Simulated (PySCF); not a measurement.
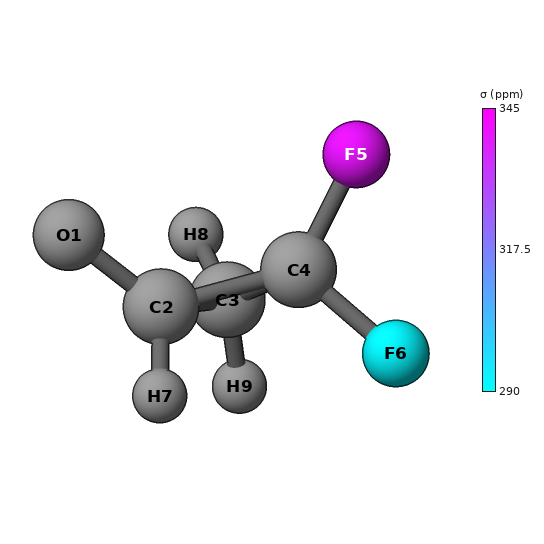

Atoms are coloured by their isotropic NMR shieldings (F only, the others grey). Charge −1, singlet. Geometry: a frame of a GFN2-xTB molecular-dynamics simulation, not a minimum. Method: GIAO PBE0/pcSseg-1 NMR shielding, non-relativistic, gas phase (PySCF 2.14.0).

List the isotropic NMR shieldings of the F atoms.

```csv
atom,σ (ppm)
F5,340.2
F6,291.9
```

Run time: the PBE0/pcSseg-1 NMR shielding run behind this (9 atoms in its input) took 19 s on one thread (processor not recorded).
